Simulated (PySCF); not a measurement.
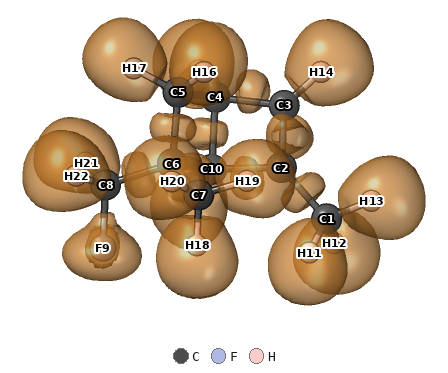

C9H13F. Isosurface of the electron localisation function at 0.75 (orange), seen at a tilt. Only the valence region is drawn (cores and ρ < 0.01 e/Å³ removed).

Geometry: GFN2-xTB.

All numbers below come from PySCF 2.14.0, PBE0/pcSseg-1, SCF density, gas phase, non-relativistic.

| atom | x (Å) | y (Å) | z (Å) |
| --- | --- | --- | --- |
| C | 2.1422 | -0.6471 | -1.5973 |
| C | 1.5264 | 0.1725 | -0.5267 |
| C | 1.9081 | 0.6298 | 0.6688 |
| C | 0.6091 | 1.3336 | 0.9427 |
| C | -0.4492 | 0.4408 | 1.6271 |
| C | -0.9339 | -0.0558 | 0.2498 |
| C | -0.8658 | -1.5576 | 0.0218 |
| C | -2.3272 | 0.4723 | -0.0729 |
| F | -2.6359 | 0.2677 | -1.3975 |
| C | 0.1607 | 0.8070 | -0.4452 |
| H | 1.4436 | -1.4029 | -1.9516 |
| H | 2.3998 | -0.0130 | -2.4467 |
| H | 3.0484 | -1.1305 | -1.2389 |
| H | 2.7893 | 0.5097 | 1.2725 |
| H | 0.6255 | 2.3855 | 1.2090 |
| H | -0.0312 | -0.3355 | 2.2639 |
| H | -1.2012 | 0.9940 | 2.1861 |
| H | -1.1293 | -1.7932 | -1.0072 |
| H | 0.1360 | -1.9265 | 0.2248 |
| H | -1.5639 | -2.0677 | 0.6837 |
| H | -2.3919 | 1.5521 | 0.0971 |
| H | -3.0951 | -0.0457 | 0.5122 |
| H | -0.1692 | 1.4375 | -1.2654 |

Question: Describe the localisation domains.

Answer: The ELF exceeds this value in ten regions between bonded C–C atoms (shared pairs), 13 regions around hydrogen nuclei and one region on F in which the atom's valence shell and bonds are merged.

Values along some short contacts:
C–C (1.34 Å): the ELF peaks at about 0.90 between the atoms (a short, multiple covalent bond). C–F (1.38 Å): the ELF peaks at about 0.85 between the atoms: a shared but strongly polarised pair.

Timing: the PBE0/pcSseg-1 NMR shielding run behind this (23 atoms in its input) took 1.7 min (wall time) on one thread of Arm Neoverse N1, with a peak memory of 1.1 GiB. The host was shared, so the time is rough.
